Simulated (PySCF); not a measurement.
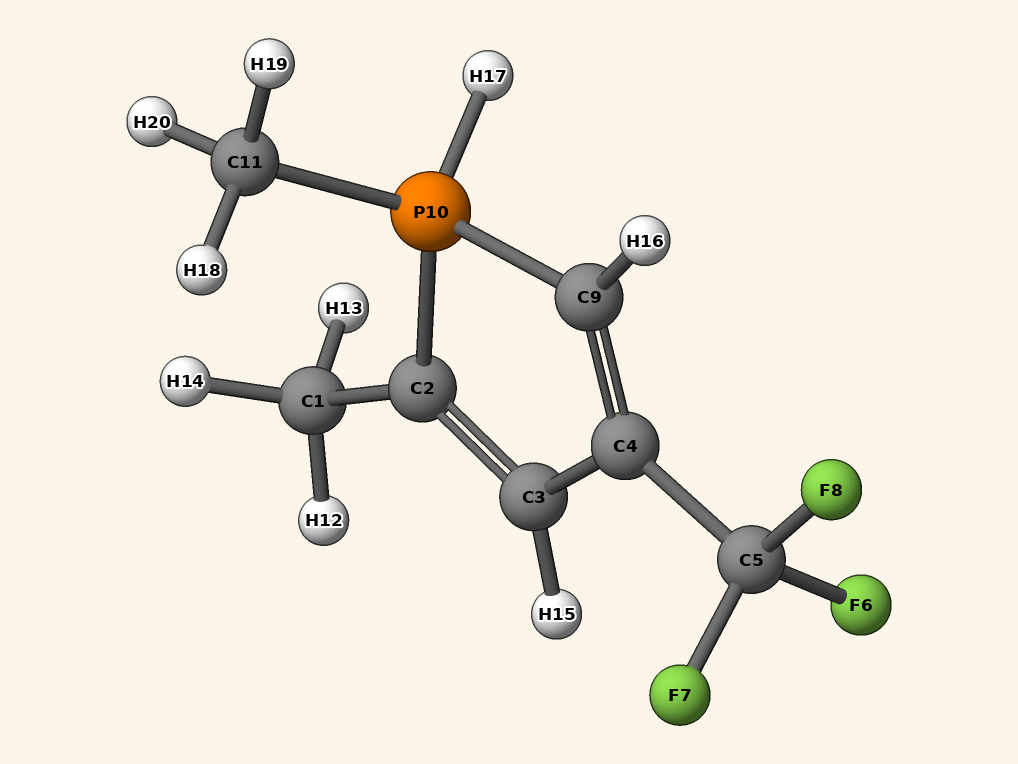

The questions are on ESP-fitted charges. Charge +1, singlet. The geometry was computed by an optimisation with GFN2-xTB. No frequency run is at hand to confirm it as a minimum. Properties computed with PBE0/pcSseg-1, gas phase (PySCF 2.14.0).

Which atom carries the highest charge (most positive or least negative)?

Answer. P10 (0.77 e).

And the lowest?

Answer. C11 (−0.59 e).

List the ESP-fitted charges.

```csv
atom,value (e)
C1,−0.49
C2,−0.01
C3,−0.17
C4,0.02
C5,0.59
F6,−0.16
F7,−0.17
F8,−0.16
C9,−0.44
P10,0.77
C11,−0.59
H12,0.21
H13,0.18
H14,0.18
H15,0.23
H16,0.26
H17,0.07
H18,0.24
H19,0.23
H20,0.22
```

The geometry is semi-empirical. Around P such bond lengths and angles can be off by a tenth of an ångström or more and by several degrees, and values that hang on the shape move with them.

Time and hardware: the PBE0/pcSseg-1 NMR shielding run behind this (20 atoms in its input) took 60 s on one thread of Arm Neoverse V2, with a peak memory of 1.1 GiB. The host was shared with other jobs.
